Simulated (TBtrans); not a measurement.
# What passes: K chain with one C atom in line

The transmission of a K chain with one C atom in line, at zero bias (LDA in SIESTA and TBtrans, DZP basis). The grey steps count the channels that the perfect lead has open at each energy, the most that could pass. The atoms stand where they were built, without relaxation. Both spins are treated alike.

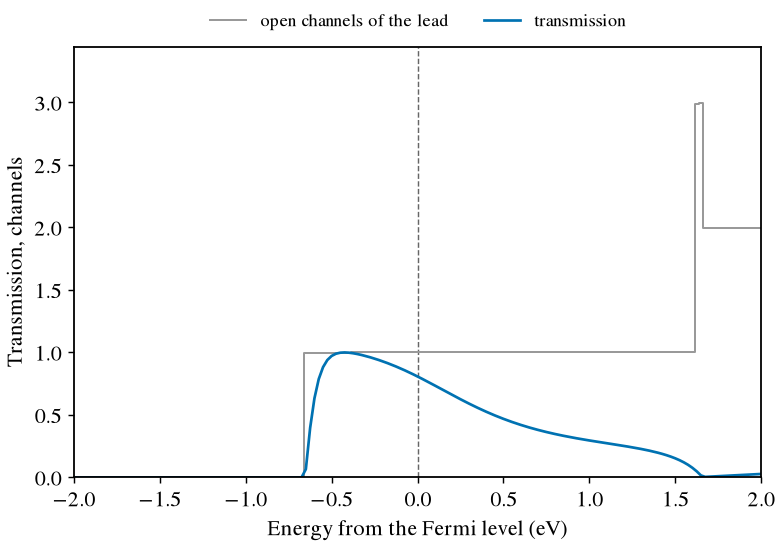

At the Fermi level the lead offers one channel for each spin, of which 0.808 gets through. That makes a conductance of 0.808 G₀ (G₀ = 2e²/h). The leads are straight, evenly spaced chains, which a free chain of such atoms needn't be.

Unless a measurement is named, the values are calculated.

Run time: 0.87 s on 2 MPI ranks of Arm Neoverse N1, shared host (TBtrans, transmission, LDA, K8C, 9 atoms, k-mesh 1×1×2, basis DZP, transverse mesh 1×1). The earlier runs whose files it reads are not counted.
